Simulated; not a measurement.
# interstitial F in Si: molecular dynamics

Aim: see whether the interstitial stays in its void or moves on. The start is relaxed first. Runs: 90 steps of 3 fs under a Nosé-Hoover thermostat at 1500 K; 50 steps of 2 fs under a Nosé-Hoover thermostat at 2100 K. The host cell (diamond) has 16 atoms; the extra atom is the last.

All numbers below are computed with an electronic-structure code (DFT PBE+D3(BJ), plane waves, PAW, scalar-relativistic, collinear spin).

## Step 1: The starting structure

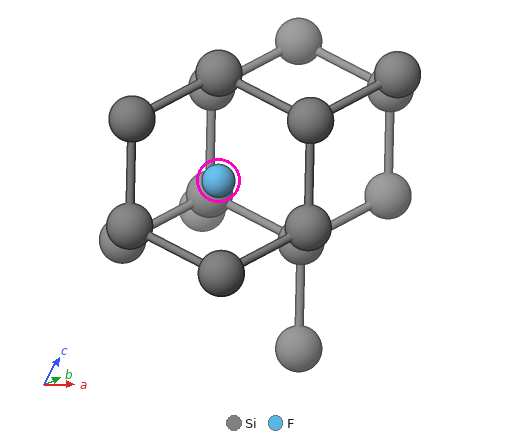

Start, viewed from a free direction; silicon grey, fluorine blue. Each atom of the cell is drawn once, at one copy chosen for all pictures, so bonds across the cell's faces may be missing. Ringed: F17.

The coordinates stand in the first input below.

## Step 2: Preparing the start

Input file input.yaml:

```yaml
accuracy: low
crystal:
  lattice:
    - [0.0, 5.43, 5.43]
    - [5.43, 0.0, 5.43]
    - [5.43, 5.43, 0.0]
  atoms:
    - { symbol: Si, position: [0.0, 0.0, 0.0] }
    - { symbol: Si, position: [0.125, 0.125, 0.125] }
    - { symbol: Si, position: [0.0, 0.0, 0.5] }
    - { symbol: Si, position: [0.125, 0.125, 0.625] }
    - { symbol: Si, position: [0.0, 0.5, 0.0] }
    - { symbol: Si, position: [0.125, 0.625, 0.125] }
    - { symbol: Si, position: [0.0, 0.5, 0.5] }
    - { symbol: Si, position: [0.125, 0.625, 0.625] }
    - { symbol: Si, position: [0.5, 0.0, 0.0] }
    - { symbol: Si, position: [0.625, 0.125, 0.125] }
    - { symbol: Si, position: [0.5, 0.0, 0.5] }
    - { symbol: Si, position: [0.625, 0.125, 0.625] }
    - { symbol: Si, position: [0.5, 0.5, 0.0] }
    - { symbol: Si, position: [0.625, 0.625, 0.125] }
    - { symbol: Si, position: [0.5, 0.5, 0.5] }
    - { symbol: Si, position: [0.625, 0.625, 0.625] }
    - { symbol: F, position: [0.7541003, 0.7558364, 0.7470297], spin: 1.0 }
magnetization:
  spin_polarized: true
basis:
  ecutwfc: 420.0
kpoints:
  mp_grid: { grid: [2, 2, 2] }
hamiltonian:
  xc: pbe
  dispersion: d3bj
scf:
  occupations: { method: fermi_dirac, width: 0.05 }
  lower_state_search: "off"
relax:
  f_tol: 0.08
  max_steps: 25
  adjacent_minimum: "off"
```

On the command line:

```console
> dft run input.yaml --threads 1 --pin off --max-ram 3072MiB --backend cpu --events-out ev --progress --plain --runs-dir out
```

Output (excerpt; [...] marks lines left out):

```text
Warning: RAYON_NUM_THREADS=1 ignored (pool sized by the plan → 1); use --threads N
[...]
Pseudopotentials: kind: paw
Pseudopotential: Si, paw, valence charge 4, recommended cutoff 420 eV (normal), Si.paw
Pseudopotential: F, paw, valence charge 7, recommended cutoff 420 eV (normal), F.paw
Functional definition: PBE
[...]
Crystal: 17 atoms, lattice volume = 320.206 Å³
Basis set: ecut = 420 eV, 6231 PW (Γ), exchange–correlation on 108×108×108 points (8 copies of the dense FFT grid, shifted against one another)
Bands: 53, of which v1, the nominal top of the filled ones, is band 36 counted from 1 (35 counted from 0)
Symmetry: 1 space group operations
Space group: P1 (ITA 1), of the structure as read, at distance tolerance 6.8e-5 Å
Magnetic group: BNS 1.1 (UNI 1), of the structure as read, at distance tolerance 6.8e-5 Å
k-points: 8
[...]
WARN: the starting moments were not kept: the SCF closed with an absolute magnetisation of 2.4e-4 μB, where they sum to 1 μB in size (1 site). That is at most 0.1 of that sum. Measured as dr2_m measures the in/out step, that magnetisation stands 1.6e-9 eV from none, at or under the [...]
relax step   1: F+E_penalty+E_count = -10983.35328666 eV  Δ(F+E_penalty+E_count) = +0.000e0 eV  max|allowed force component| = 3.269e-1 eV/Å  Δτ_max = 0.0000 Å  (12 SCF iters, dr2 threshold 1.00e-4 eV, accepted)
[...]
relax step   3: F+E_penalty+E_count = -10983.37582450 eV  Δ(F+E_penalty+E_count) = -1.366e-3 eV  max|allowed force component| = 3.262e-2 eV/Å  Δτ_max = 0.0075 Å  (5 SCF iters, accepted)
[...]
relax step   4: F+E_penalty+E_count = -10983.37627037 eV  Δ(F+E_penalty+E_count) = -4.459e-4 eV  max|allowed force component| = 3.881e-2 eV/Å  Δτ_max = 0.0055 Å  (7 SCF iters, accepted)
[...]
```

## Step 3: The log goes on: start relaxed

Output, continued:

```text
spin=Collinear: Kerker preconditioning applied to the charge; magnetization (m = ρ↑ − ρ↓) channel mixes plain (no charge-response kernel on spin).
the starting moments were not kept: the SCF closed with an absolute magnetisation of 5.8e-6 μB, where they sum to 1 μB in size (1 site). That is at most 0.1 of that sum. Measured as dr2_m measures the in/out step, that magnetisation stands 6.4e-12 eV from none, at or under the dr2_threshold of 1.0e-7 eV: it is no larger than a step whose dr2_m would equal this threshold.
relax step   5: F+E_penalty+E_count = -10983.35250212 eV  Δ(F+E_penalty+E_count) = +2.377e-2 eV  max|allowed force component| = 2.582e-1 eV/Å  Δτ_max = 0.1950 Å  (9 SCF iters, rejected (line search))
preconditioner: auto → Resta (q_TF=auto, 2.123 Å⁻¹)  ε∞=5.5  [insulator: Δε(μ)=0.451 eV  Ē_g=8.082 eV  σ=0.050 eV  W_gap=0.70  n_scr=58 (ndim 8)  ℏωp=17.2 eV  f_vac=0.000  D(μ)=3.94/eV (n_scr^D=14)  ε∞_Penn≈5.5]
spin=Collinear: Resta preconditioning applied to the charge; magnetization (m = ρ↑ − ρ↓) channel mixes plain (no charge-response kernel on spin).
the starting moments were not kept: the SCF closed with an absolute magnetisation of 2.4e-5 μB, where they sum to 1 μB in size (1 site). That is at most 0.1 of that sum. Measured as dr2_m measures the in/out step, that magnetisation stands 2.4e-11 eV from none, at or under the dr2_threshold of 1.0e-7 eV: it is no larger than a step whose dr2_m would equal this threshold.
relax step   6: F+E_penalty+E_count = -10983.38004054 eV  Δ(F+E_penalty+E_count) = -3.770e-3 eV  max|allowed force component| = 4.560e-2 eV/Å  Δτ_max = 0.0519 Å  (9 SCF iters, accepted)
preconditioner: auto → Resta (q_TF=auto, 2.123 Å⁻¹)  ε∞=5.5  [insulator: Δε(μ)=0.237 eV  Ē_g=8.084 eV  σ=0.050 eV  W_gap=0.60  n_scr=58 (ndim 8)  ℏωp=17.2 eV  f_vac=0.000  D(μ)=3.65/eV (n_scr^D=14)  ε∞_Penn≈5.5]
spin=Collinear: Resta preconditioning applied to the charge; magnetization (m = ρ↑ − ρ↓) channel mixes plain (no charge-response kernel on spin).
the starting moments were not kept: the SCF closed with an absolute magnetisation of 3.4e-5 μB, where they sum to 1 μB in size (1 site). That is at most 0.1 of that sum. Measured as dr2_m measures the in/out step, that magnetisation stands 8.8e-11 eV from none, at or under the dr2_threshold of 1.0e-7 eV: it is no larger than a step whose dr2_m would equal this threshold.
relax step   7: F+E_penalty+E_count = -10983.38325086 eV  Δ(F+E_penalty+E_count) = -3.210e-3 eV  max|allowed force component| = 1.128e-1 eV/Å  Δτ_max = 0.0974 Å  (9 SCF iters, accepted)
preconditioner: auto → Resta (q_TF=auto, 2.123 Å⁻¹)  ε∞=5.5  [insulator: Δε(μ)=0.223 eV  Ē_g=8.112 eV  σ=0.050 eV  W_gap=0.61  n_scr=58 (ndim 8)  ℏωp=17.2 eV  f_vac=0.000  D(μ)=3.63/eV (n_scr^D=14)  ε∞_Penn≈5.5]
spin=Collinear: Resta preconditioning applied to the charge; magnetization (m = ρ↑ − ρ↓) channel mixes plain (no charge-response kernel on spin).
the starting moments were not kept: the SCF closed with an absolute magnetisation of 1.1e-5 μB, where they sum to 1 μB in size (1 site). That is at most 0.1 of that sum. Measured as dr2_m measures the in/out step, that magnetisation stands 1.3e-11 eV from none, at or under the dr2_threshold of 1.3e-5 eV: it is no larger than a step whose dr2_m would equal this threshold.
relax step   8: F+E_penalty+E_count = -10983.39929340 eV  Δ(F+E_penalty+E_count) = -1.604e-2 eV  max|allowed force component| = 1.556e-1 eV/Å  Δτ_max = 0.0604 Å  (7 SCF iters, dr2 threshold 1.27e-5 eV, accepted)
preconditioner: auto → Resta (q_TF=auto, 2.123 Å⁻¹)  ε∞=5.5  [insulator: Δε(μ)=0.193 eV  Ē_g=8.124 eV  σ=0.050 eV  W_gap=0.60  n_scr=58 (ndim 8)  ℏωp=17.2 eV  f_vac=0.000  D(μ)=3.81/eV (n_scr^D=14)  ε∞_Penn≈5.5]
spin=Collinear: Resta preconditioning applied to the charge; magnetization (m = ρ↑ − ρ↓) channel mixes plain (no charge-response kernel on spin).
the starting moments were not kept: the SCF closed with an absolute magnetisation of 2.2e-4 μB, where they sum to 1 μB in size (1 site). That is at most 0.1 of that sum. Measured as dr2_m measures the in/out step, that magnetisation stands 3.8e-9 eV from none, at or under the dr2_threshold of 2.4e-5 eV: it is no larger than a step whose dr2_m would equal this threshold.
relax step   9: F+E_penalty+E_count = -10983.42006491 eV  Δ(F+E_penalty+E_count) = -2.077e-2 eV  max|allowed force component| = 1.191e-1 eV/Å  Δτ_max = 0.0690 Å  (7 SCF iters, dr2 threshold 2.42e-5 eV, accepted)
preconditioner: auto → Resta (q_TF=auto, 2.123 Å⁻¹)  ε∞=5.5  [insulator: Δε(μ)=0.159 eV  Ē_g=8.130 eV  σ=0.050 eV  W_gap=0.54  n_scr=58 (ndim 8)  ℏωp=17.2 eV  f_vac=0.000  D(μ)=3.96/eV (n_scr^D=14)  ε∞_Penn≈5.5]
spin=Collinear: Resta preconditioning applied to the charge; magnetization (m = ρ↑ − ρ↓) channel mixes plain (no charge-response kernel on spin).
the starting moments were not kept: the SCF closed with an absolute magnetisation of 1.4e-4 μB, where they sum to 1 μB in size (1 site). That is at most 0.1 of that sum. Measured as dr2_m measures the in/out step, that magnetisation stands 1.2e-9 eV from none, at or under the dr2_threshold of 8.3e-6 eV: it is no larger than a step whose dr2_m would equal this threshold.
relax step  10: F+E_penalty+E_count = -10983.41812152 eV  Δ(F+E_penalty+E_count) = +1.943e-3 eV  max|allowed force component| = 2.072e-1 eV/Å  Δτ_max = 0.0599 Å  (6 SCF iters, dr2 threshold 8.32e-6 eV, rejected (line search))
preconditioner: auto → Resta (q_TF=auto, 2.123 Å⁻¹)  ε∞=5.5  [insulator: Δε(μ)=0.210 eV  Ē_g=8.129 eV  σ=0.050 eV  W_gap=0.62  n_scr=58 (ndim 8)  ℏωp=17.2 eV  f_vac=0.000  D(μ)=3.69/eV (n_scr^D=14)  ε∞_Penn≈5.5]
spin=Collinear: Resta preconditioning applied to the charge; magnetization (m = ρ↑ − ρ↓) channel mixes plain (no charge-response kernel on spin).
the starting moments were not kept: the SCF closed with an absolute magnetisation of 1.0e-5 μB, where they sum to 1 μB in size (1 site). That is at most 0.1 of that sum. Measured as dr2_m measures the in/out step, that magnetisation stands 7.6e-12 eV from none, at or under the dr2_threshold of 1.0e-7 eV: it is no larger than a step whose dr2_m would equal this threshold.
relax step  11: F+E_penalty+E_count = -10983.42477228 eV  Δ(F+E_penalty+E_count) = -4.707e-3 eV  max|allowed force component| = 1.709e-2 eV/Å  Δτ_max = 0.0300 Å  (8 SCF iters, accepted)
NSCF: frozen V_eff on 8 k-points
the band table was solved once a step of the walk had ended and its energy, with any forces and stress, was formed, with the checks that follow a solve (5139 applications of the Hamiltonian). They found nothing against the state; the energy, forces and stress were not computed again (output.eigenvalues in the input reference)
Magnetization: 0.0000 μB (35.5000 up, 35.5000 down)
Absolute magnetization: 0.0000 μB (∫|ρ↑−ρ↓|, with the PAW one-centre terms)
Spin contamination: 0.0000 ħ² per cell (⟨S²⟩ above its minimum at these occupations)
Per-site moments (μB) at R_I (Å): [(3.0369099282039916e-8, 0.9729096303779599), (-1.1632314155720862e-8, 0.9574357849259301), (4.3247100552245813e-7, 0.9574028479553178), (-1.694494153342857e-8, 0.9574028479553178), (6.476564045871497e-8, 0.9635909380344503), (-3.7678840693750826e-8, 0.9677369160615157), (7.756798959808656e-8, 0.9635884650824025), (1.823366256537124e-7, 0.9660598129728706), (4.090838394602551e-7, 0.9573776616965446), (-4.607194220148744e-9, 0.9573776616965446), (4.146084000569853e-7, 0.9574190160990939), (3.1962067399024425e-7, 0.7777643312827726), (6.734187534167569e-8, 0.9633059473276101), (1.697655754478259e-7, 0.965532303608052), (1.3109468867615377e-6, 0.9655042859658807), (1.608919999436386e-7, 0.9655042859658807), (7.021908014618143e-7, 0.7777643312827726)]
Free energy (F): -10983.424772 eV
Harris-Foulkes:  -10983.424772 eV  (|F-HF|=6.68e-10)
Internal energy: -10983.396883 eV  (E = F + TS)
E sigma→0 (E₀):  -10983.410828 eV
Entropy (-TS):   -0.027889 eV (-1.641 meV/atom)
Fermi energy:    6.318827 eV
--- Per-component energies (eV) ---
[...]
  E_band       = 60.330366
  E_kinetic    = 862.110686
  E_local      = -1360.776388  (includes V_loc(G=0)·N_el)
  E_nonlocal   = 489.840959
  E_hartree    = 514.423388
  E_xc         = -965.135785
  E_vxc        = -853.392291  (∫ρ·V_xc dr)
  E_paw        = -8405.738021  (= ΣΔE_a)
  E_vpaw       = -106.301587  (= ΣTr[D̂ρ^β])
  E_aug_tail   = 0.002158  (compensation charges beyond the density's cutoff)
  E_ewald      = -2112.944668
  E_disp       = -5.179213  (pairwise vdW)
  E_smearing   = -0.027889  (= −TS)
  E_closure    = -0.000000  (closes the sum)
  Σ components = -10983.424772   (vs F -10983.424772, Δ=0.00e0)
--- Forces (eV/Å), atoms counted from 1 ---
  atom   1  Si    -0.00828527     0.00877939    -0.00161939
  atom   2  Si     0.00353364    -0.00260464     0.00706190
  atom   3  Si    -0.00598292     0.00420654     0.00256071
  atom   4  Si     0.00317590    -0.00245409     0.00658199
  atom   5  Si     0.00429188    -0.00178112     0.00051258
  atom   6  Si     0.00789057    -0.00901180    -0.00376753
  atom   7  Si     0.00261112    -0.00581296    -0.00099522
  atom   8  Si    -0.01288565     0.01197412     0.00577318
  atom   9  Si    -0.00457032    -0.00783980    -0.00747951
  atom  10  Si    -0.00061419     0.00126270     0.00353284
  atom  11  Si     0.00658647     0.00539844    -0.00712561
  atom  12  Si    -0.00884663     0.00951109     0.00348134
  atom  13  Si     0.00226005    -0.00542250     0.01583088
  atom  14  Si    -0.00109120     0.00206580    -0.00541339
  atom  15  Si     0.01037019    -0.00781066     0.00024215
  atom  16  Si    -0.00007948     0.00345342    -0.00207674
  atom  17  F      0.00164092    -0.00392083    -0.01708885
  max |Σ_I F_I| component: 1.13e-5 eV/Å
--- Band table (eV; the first three rows and the last of 16) ---
  k-point 0 ↑: bands = ["-17.7832", "-5.3645", "-3.5358", "-3.3320", "-3.3285", "-3.0166", "-1.9299", "-1.6231", "-1.6181", "-1.3582", "-1.3573", "-1.2776", "-0.5555", "-0.5530", "-0.4641", "0.0834", "0.7853", "1.0915", "1.0939", "3.6146", "3.6305", "3.6316", "4.1891", "4.2352", "4.2363", "5.2107", "5.2111", "5.2575", "5.3194", "5.3199", "5.4220", "5.4287", "5.8225", "6.4980", "6.4981", "6.6141", "7.1434", "7.2057", "7.2064", "7.2933", "7.2946", "7.5768", "8.0786", "8.0788", "8.1364", "8.9613", "9.0673", "9.0677", "9.1515", "9.7823", "9.7824", "9.8377", "9.8449"]
  k-point 1 ↑: bands = ["-17.7831", "-4.7845", "-4.4568", "-3.3021", "-3.0119", "-2.8593", "-2.8468", "-2.7529", "-2.5820", "-0.8726", "-0.0983", "-0.0414", "0.0568", "0.1099", "0.1630", "0.6092", "0.8436", "1.6319", "2.6058", "2.8234", "2.9264", "2.9398", "3.0199", "3.2193", "3.3143", "3.7759", "4.1695", "4.2478", "4.2737", "4.4056", "5.0183", "5.0384", "5.7135", "5.7686", "5.7871", "6.2883", "7.9334", "7.9792", "8.0239", "8.0952", "8.1613", "8.5020", "8.6323", "9.0337", "9.9243", "9.9622", "10.2890", "10.3732", "10.9197", "10.9290", "10.9376", "10.9702", "11.2272"]
  k-point 2 ↑: bands = ["-17.7831", "-4.8088", "-4.5021", "-3.0087", "-3.0046", "-2.8544", "-2.8520", "-2.7557", "-2.6573", "-1.3221", "0.0475", "0.0506", "0.0705", "0.0722", "0.1535", "0.7552", "0.7609", "1.6411", "2.6007", "2.8652", "2.9277", "2.9294", "2.9744", "3.3046", "3.3080", "4.1013", "4.2163", "4.2477", "4.2490", "4.3030", "4.8994", "4.9001", "5.7609", "5.7621", "5.9546", "5.9635", "7.9730", "7.9747", "8.0686", "8.0725", "8.0823", "8.4508", "8.7854", "9.1538", "9.9187", "9.9224", "10.1426", "10.1435", "10.9529", "10.9541", "10.9906", "10.9926", "11.1915"]
  k-point 7 ↓: bands = ["-17.7831", "-4.7842", "-4.4568", "-3.3025", "-3.0129", "-2.8593", "-2.8470", "-2.7529", "-2.5815", "-0.8706", "-0.0994", "-0.0418", "0.0571", "0.1102", "0.1630", "0.6100", "0.8432", "1.6317", "2.6056", "2.8232", "2.9261", "2.9396", "3.0201", "3.2189", "3.3135", "3.7753", "4.1693", "4.2485", "4.2739", "4.4056", "5.0189", "5.0385", "5.7131", "5.7685", "5.7876", "6.2884", "7.9330", "7.9796", "8.0247", "8.0952", "8.1612", "8.5022", "8.6321", "9.0337", "9.9245", "9.9624", "10.2895", "10.3733", "10.9197", "10.9292", "10.9377", "10.9700", "11.2270"]
--- Relaxed structure (11 steps of the walk, 9 accepted, 0 SCFs on fresh bases) ---
  F+E_penalty+E_count = -10983.42477228 eV   max|allowed force component| = 1.709e-2 eV/Å
  atoms:
    - { symbol: Si, position: [-0.0005082159178828529, 0.0023026699916419108, -0.000778671739308019] }
    - { symbol: Si, position: [0.12364071125396227, 0.13129225540845152, 0.12336206344629655] }
    - { symbol: Si, position: [0.010795199568285774, 0.0027144993673392966, 0.49337774934836415] }
    - { symbol: Si, position: [0.12364201284763868, 0.13130701080464605, 0.6219415448268248] }
    - { symbol: Si, position: [-0.0007905506478944613, 0.5038537424197463, -0.0015007131238817806] }
    - { symbol: Si, position: [0.1252744856824045, 0.626137069546522, 0.12446196676789806] }
    - { symbol: Si, position: [-0.0008375409589644334, 0.5038672896033434, 0.49876250308914577] }
    - { symbol: Si, position: [0.13506335267672787, 0.6222874106744272, 0.6214685079551554] }
    - { symbol: Si, position: [0.49372749001484373, 0.002105040086346599, 0.011092734067110088] }
    - { symbol: Si, position: [0.6222706363026891, 0.13127331858927138, 0.12335567440522088] }
    - { symbol: Si, position: [0.4937297657368164, 0.00200180713726969, 0.49334284276428786] }
    - { symbol: Si, position: [0.6376129902645149, 0.08677382935906874, 0.6378926344880016] }
    - { symbol: Si, position: [0.4994323511487976, 0.5037233887966995, -0.0014413880561165993] }
    - { symbol: Si, position: [0.6221405231550299, 0.6217215072976874, 0.13497189689217926] }
    - { symbol: Si, position: [0.5079045428916362, 0.476826638490842, 0.5076406733128195] }
    - { symbol: Si, position: [0.6220529618705283, 0.6215876553446303, 0.6213976066949594] }
    - { symbol: F, position: [0.7389495841108672, 0.7860612670820669, 0.7376820748610441] }
```

Wall time 2 min (1 thread of Intel Xeon Platinum 8488C (Sapphire Rapids), shared host); peak memory 0.78 GiB.

Step by step:

| step | energy from step 1 (eV/cell) | largest force component (eV/Å) |
| --- | --- | --- |
| 1 | 0.0000 | 0.3269 |
| 2 | -0.0212 | 0.0860 |
| 3 | -0.0225 | 0.0326 |
| 4 | -0.0230 | 0.0388 |
| 5x | 0.0008 | 0.2582 |
| 6 | -0.0268 | 0.0456 |
| 7 | -0.0300 | 0.1128 |
| 8 | -0.0460 | 0.1556 |
| 9 | -0.0668 | 0.1191 |
| 10x | -0.0648 | 0.2072 |
| 11 | -0.0715 | 0.0171 |

Step 1 is the start. 2 steps were tried and not accepted (marked x).

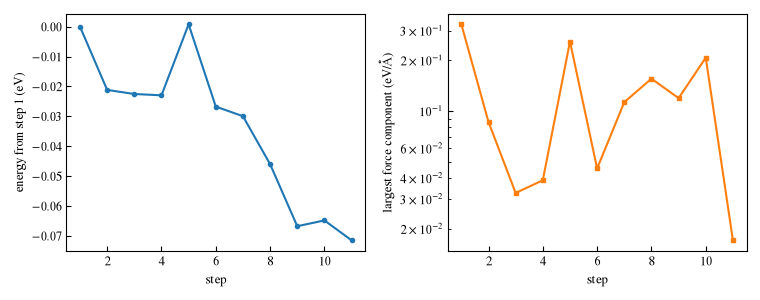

Energy and largest force along the relaxation.

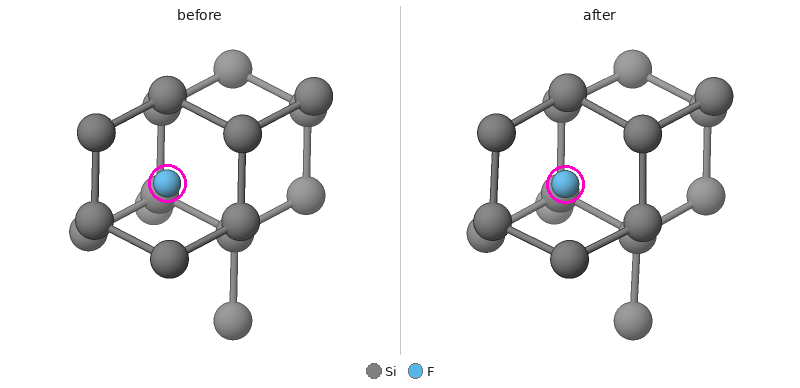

Before and after, at one scale. Each atom of the cell is drawn once, at one copy chosen for all pictures, so bonds across the cell's faces may be missing.

Largest move: Si12, 0.24 Å.

## Step 4: Run 1

90 steps of 3 fs under a Nosé-Hoover thermostat at 1500 K, from the relaxed start.

Input file input.yaml:

```yaml
accuracy: low
crystal:
  lattice:
    - [0.0, 5.43, 5.43]
    - [5.43, 0.0, 5.43]
    - [5.43, 5.43, 0.0]
  atoms:
    - { symbol: Si, position: [-0.00050822, 0.00230267, -0.00077867] }
    - { symbol: Si, position: [0.12364071, 0.13129226, 0.12336206] }
    - { symbol: Si, position: [0.0107952, 0.0027145, 0.49337775] }
    - { symbol: Si, position: [0.12364201, 0.13130701, 0.62194154] }
    - { symbol: Si, position: [-0.00079055, 0.50385374, -0.00150071] }
    - { symbol: Si, position: [0.12527449, 0.62613707, 0.12446197] }
    - { symbol: Si, position: [-0.00083754, 0.50386729, 0.4987625] }
    - { symbol: Si, position: [0.13506335, 0.62228741, 0.62146851] }
    - { symbol: Si, position: [0.49372749, 0.00210504, 0.01109273] }
    - { symbol: Si, position: [0.62227064, 0.13127332, 0.12335567] }
    - { symbol: Si, position: [0.49372977, 0.00200181, 0.49334284] }
    - { symbol: Si, position: [0.63761299, 0.08677383, 0.63789263] }
    - { symbol: Si, position: [0.49943235, 0.50372339, -0.00144139] }
    - { symbol: Si, position: [0.62214052, 0.62172151, 0.1349719] }
    - { symbol: Si, position: [0.50790454, 0.47682664, 0.50764067] }
    - { symbol: Si, position: [0.62205296, 0.62158766, 0.62139761] }
    - { symbol: F, position: [0.73894958, 0.78606127, 0.73768207] }
magnetization:
  spin_polarized: true
basis:
  ecutwfc: 420.0
kpoints:
  mp_grid: { grid: [2, 2, 2] }
hamiltonian:
  xc: pbe
  dispersion: d3bj
scf:
  occupations: { method: fermi_dirac, width: 0.05 }
  lower_state_search: "off"
md:
  timestep: 3.0
  n_steps: 90
  ensemble: nvt_nose_hoover
  temperature: 1500.0
  initial_velocities: maxwell_boltzmann
  seed: 551267
  nose_hoover: { tau: 200.0, chain_length: 3 }
```

On the command line:

```console
> dft run input.yaml --threads 1 --pin off --max-ram 3072MiB --backend cpu --events-out ev --progress --plain --runs-dir out
```

Output (excerpt; [...] marks lines left out):

```text
Warning: md: disabling space-group detection — thermal motion breaks the input geometry's symmetry, so no spatial operation reduces the k-mesh or symmetrises the density; time reversal is kept, so that k and −k are solved as one point where they differ and the mesh holds both, and exact [...]
Warning: RAYON_NUM_THREADS=1 ignored (pool sized by the plan → 1); use --threads N
[...]
[... 3 set-up lines as earlier in the session ...]
[...]
spin=Collinear: Resta preconditioning applied to the charge; magnetization (m = ρ↑ − ρ↓) channel mixes plain (no charge-response kernel on spin).
[...]
md step     0: t =     0.00 fs  T =  1500.0 K  F+E_penalty+E_count = -10983.42477227 eV  E_kin = 3.102240 eV  conserved = -10980.32253229 eV  (14 SCF iters)
[...]
md step     2: t =     6.00 fs  T =  1263.3 K  F+E_penalty+E_count = -10982.92692419 eV  E_kin = 2.612746 eV  conserved = -10980.31425420 eV  (7 SCF iters, 3 dispersion substeps)
[...]
md step     3: t =     9.00 fs  T =  1021.5 K  F+E_penalty+E_count = -10982.41955865 eV  E_kin = 2.112538 eV  conserved = -10980.30732473 eV  (7 SCF iters, 3 dispersion substeps)
```

[end of part 1 of 3]
